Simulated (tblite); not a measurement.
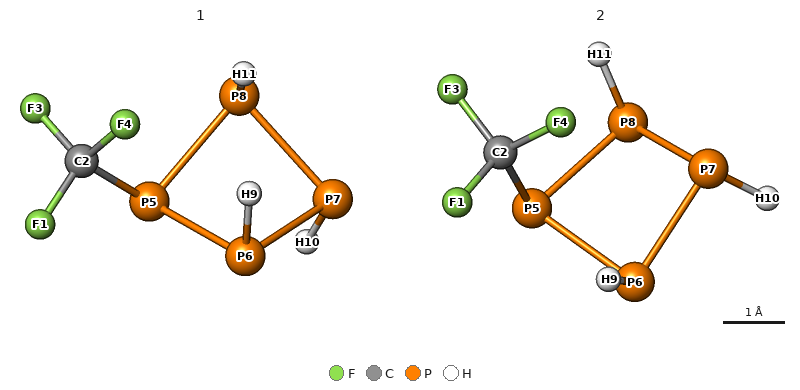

Two geometries of CH3F3P4, drawn at one scale. One is the start of a relaxation, the other its converged end. The picture is a ball-and-stick view, seen at a tilt.

The calculation used GFN2-xTB geometry optimisation, gas phase (tblite 0.8.0). 

Question: Which geometry has the lower energy?

Answer: Structure 2 is the relaxed one. The atom that moves furthest after the best rigid fit is H10 (1.66 Å). By element the largest moves are H 1.66 Å, P 1.08 Å, F 0.70 Å, C 0.40 Å. Some distances before and after: C2–P5 1.762 → 1.901 Å, P6–P7 2.293 → 2.215 Å, P5–P8 2.284 → 2.230 Å, P5–P6 2.271 → 2.231 Å. Bond angles that change, for instance: F4–C2–P5 108.7° → 116.8°, P5–P8–P7 82.4° → 88.2°, P5–P6–P7 82.5° → 88.2°. Among other motions, torsion angles change about P5–P6 by about 65°, P5–P8 by about 65°, P7–P8 by about 60°. Over 71 geometry steps the energy falls by 91.4 kJ/mol. Cost: 0.68 s on 1 thread of AMD EPYC 7B13, with other jobs on the host.
